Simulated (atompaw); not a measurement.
# Pseudopotential generation, with input and output: Sb

- system: antimony (Sb, Z = 51), core [Kr], reference valence 4d10 5s1.5 5p3.5, valence charge 15.
- method: PAW (atompaw) potential, PBE, scalar-relativistic, made with atompaw 4.2.0.5

### Input
```
Sb 51
GGA-PBE scalarrelativistic loggrid 1500 logderivrange -5 5 251
5 5 4 0 0 0
5 0 1.5
5 1 3.5
0 0 0
c
c
c
c
v
c
c
c
v
c
v
2
2.52 2.36 2.12 1.60
y
0.25
n
y
0.85
n
y
-0.9
n
custom rrkj vanderbiltortho besselshape
3 0 ultrasoft
2.52
2.52
2.52
2.52
2.52
2.52
```

The lines that ask for output files, and the closing END, are left off the end of the input.

Hardware: 1 CPU thread, shared host.

Command:
```bash
atompaw < Sb.input > Sb.log
```

### Log
```
 Completed calculations for Sb (AE)

 Exchange-correlation type: GGA, Perdew-Burke-Ernzerhof

 Radial integration grid is logarithmic
 r0 =   1.7079462E-04 h =   8.7105254E-03   n =      1500 rmax =   8.0000000E+01

 Scalar relativistic calculation

 AEatom converged in  31 iterations
   nz     =  51.00
   delta  =       3.304662583153E-16

 All Electron Orbital energies:
  n  l      occupancy      energy
  1  0      2.0000000E+00 -2.2274907E+03
  2  0      2.0000000E+00 -3.3900382E+02
  3  0      2.0000000E+00 -6.6507181E+01
  4  0      2.0000000E+00 -1.0993757E+01
  5  0      1.5000000E+00 -9.7286715E-01
  2  1      6.0000000E+00 -3.0433802E+02
  3  1      6.0000000E+00 -5.5208071E+01
  4  1      6.0000000E+00 -7.5355450E+00
  5  1      3.5000000E+00 -3.7652616E-01
  3  2      1.0000000E+01 -3.7970409E+01
  4  2      1.0000000E+01 -2.5148562E+00

 Total energy
   Total                    :   -12962.60563162206563

 ---
 Completed calculations for Sb (SC)

 Exchange-correlation type: GGA, Perdew-Burke-Ernzerhof

 Radial integration grid is logarithmic
 r0 =   1.7079462E-04 h =   8.7105254E-03   n =      1500 rmax =   8.0000000E+01

 Scalar relativistic calculation

 SCatom converged in   3 iterations
   nz     =  51.00
   delta  =       7.845838415903E-17

 Valence Electron Orbital energies:
  n  l      occupancy      energy
   5  0      1.5000000E+00 -9.7286715E-01
   5  1      3.5000000E+00 -3.7652616E-01
   4  2      1.0000000E+01 -2.5148562E+00

 Total energy
   Total                    :   -12962.60563162285325
   Valence                  :     -475.23218781909628

 PAW parameters:
       lmax =            2
         rc =    2.5410909616821447
        irc =         1104
   rc_shape =    2.3700343467884282
    rc_vloc =    2.1347941009425457
    rc_core =    1.6014287833354279
   Vloc: Non norm-conserving form with l= 3;e=   0.0000E+00
   Projector type: RRKJ pseudization + Vanderbilt ortho.
   Bessel compensation charge shape zeroed at   2.3700E+00

 Number of basis functions     6
 No.   n  nodes  l      Energy         Cp coeff         Occ
  1    5    4    0   -0.9728672E+00  0.2585308E+02  0.1500000E+01
  2  999    5    0    0.2500000E+00  0.2272046E-01  0.0000000E+00
  3    5    3    1   -0.3765262E+00  0.7578629E+02  0.3500000E+01
  4  999    4    1    0.8500000E+00  0.3183939E+01  0.0000000E+00
  5    4    1    2   -0.2514856E+01  0.8492642E+02  0.1000000E+02
  6  999    2    2   -0.9000000E+00 -0.1122264E+03  0.0000000E+00

 Eigenvalues of overlap operator (in the basis of projectors):
    1        4.23643430E-04
    2        8.65080863E-02
    3        3.61224160E+00
    4        1.87344441E+01
    5        6.11614257E+01
    6        2.75913287E+06

 Orbital leakage outside PAW augmentation regions
   orb  is_core?  %out_of_sphere
   1 0    T           0.00
   2 0    T           0.00
   3 0    T          -0.00
   4 0    T           0.00
   5 0    F          29.53
   2 1    T          -0.00
   3 1    T           0.00
   4 1    T           0.02
   5 1    F          56.39
   3 2    T           0.00
   4 2    F           0.56

 Summary of PAW energies
   Total valence energy     :   -475.23219975546704
   Smooth energy            :      8.34746755985656
   One center               :   -483.57966731532360
   Smooth kinetic           :      9.76484019468544
   Vloc energy              :     -3.95423068924725
   Smooth exch-corr         :     -7.48976739002299
   One-center xc            :   -332.65538316431952
```

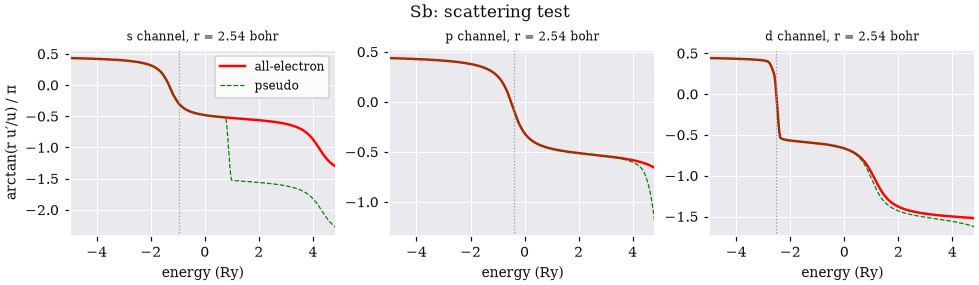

Fig. 1: Unwrapped phase arctan(r u′/u) in units of π against energy, all-electron (solid) and pseudo (dashed); the pseudo phase is matched to the all-electron one at the reference energy. Here u = r R(r). A near-vertical step is a level narrower than the spacing of the points behind the curves. The dotted line marks the reference energy of the channel.

- Range over which the phases agree within 0.05 rad: s: up to about 0.8 Ry; p: up to about 3.9 Ry; d: up to about 0.5 Ry.
- Ghost states: Going away from the reference energies, the phases part by more than π/2 in: s at about 0.9 Ry (above its reference energy, pseudo phase lower); p at about 4.8 Ry (above its reference energy, pseudo phase lower). Such a step is either a state that only one of the two atoms has or an ordinary level shifted in energy. The separate test gives: no ghost state below the valence levels in the s, p, d, f channels.

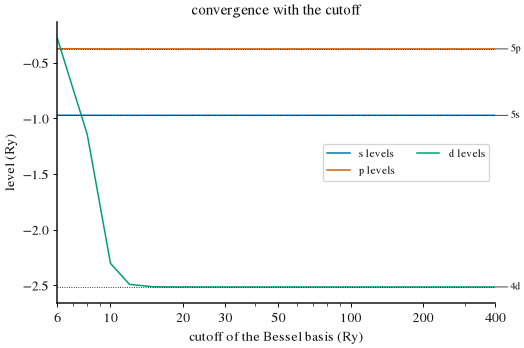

Fig. 2: The pseudo-atom Hamiltonian at the reference potential is diagonalised in spherical Bessel functions (20 bohr box) up to the cutoff. Curves: the lowest levels of each channel that holds a bound state. Dotted lines: the all-electron valence levels.

- Ghost states: no ghost state below the valence levels in the s, p, d, f channels. The curves of the valence states settle on the dotted lines.
- All-electron valence levels: 5s: -0.97 Ry; 5p: -0.38 Ry; 4d: -2.51 Ry.

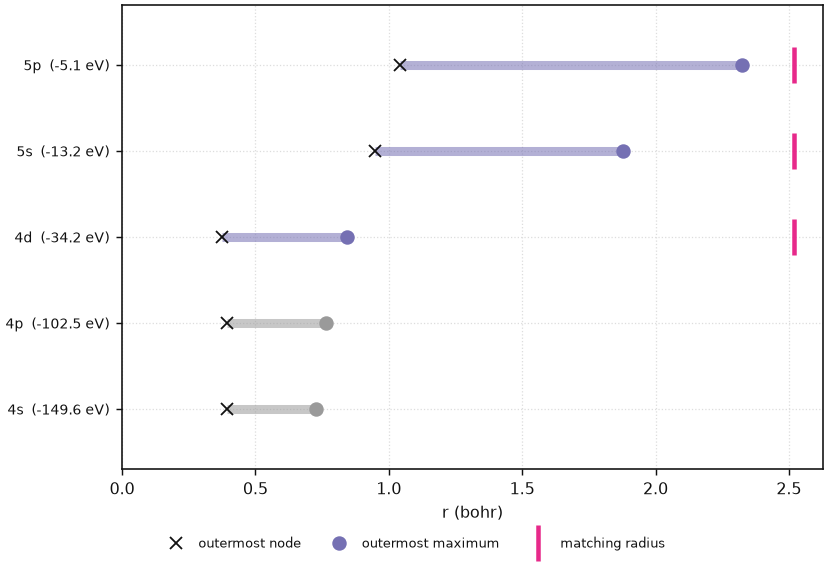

Fig. 3: Outer shells of the all-electron reference atom: each bar runs from the outermost node (or the nucleus) to the outermost maximum of u(r); the tick is the radius chosen for the pseudo-wave. Shells without a tick have no pseudo-wave of their own. Levels, nodes and maxima are from ld1.x, scalar-relativistic.

- Radii against the shells: 4d: 2.52 bohr, outside the maximum; 5s: 2.52 bohr, outside the maximum; 5p: 2.52 bohr, outside the maximum.

### Summary

- outcome: generated, with a spurious state above the valence levels
- cutoffs needed: 18 Ry and 30 Ry (the cutoffs, on a coarse ladder, from which the occupation-weighted sum of valence levels, in a spherical-Bessel basis at the reference potential, stays within 10 and 1 mRy of its value at 400 Ry); ghost states and empty shells don't enter this sum
- ghost test: no ghost state below the valence levels in the s, p, d, f channels (spherical-Bessel basis up to 400 Ry, 20 bohr box)
- lowest eigenvalue of the overlap operator S in a Bessel basis (separate test): 0.28 (s channel)
- overlap eigenvalues printed by atompaw (projector basis): 0.000424, 0.0865, 3.61, 18.7, 61.2, 2.76e+06
- share of each valence orbital outside the PAW sphere: 5s 30 %, 5p 56 %, 4d 1 %
- clearest signs, in the scattering phases, of states that the all-electron atom lacks: s near 0.8 Ry
- range over which the phases arctan(r u′/u) at the test radius agree within 0.05 rad (a looser test near the poles than one of phase shifts): s: up to about 0.8 Ry; p: up to about 3.9 Ry; d: up to about 0.5 Ry
- valence energy, all-electron and PAW: −475.2322 and −475.2322 Ry
- wall time: 2.4 s

### Remarks

The Bessel test looks below the valence levels only. The scattering phases show an s state near 0.8 Ry, 1.8 Ry above the channel's reference energy, that the all-electron atom lacks, which is too close to the valence region for the potential to be used. The largest overlap eigenvalue is huge, which shows projectors of very large norm; these can arise where the partial waves of a channel are much alike inside the sphere.
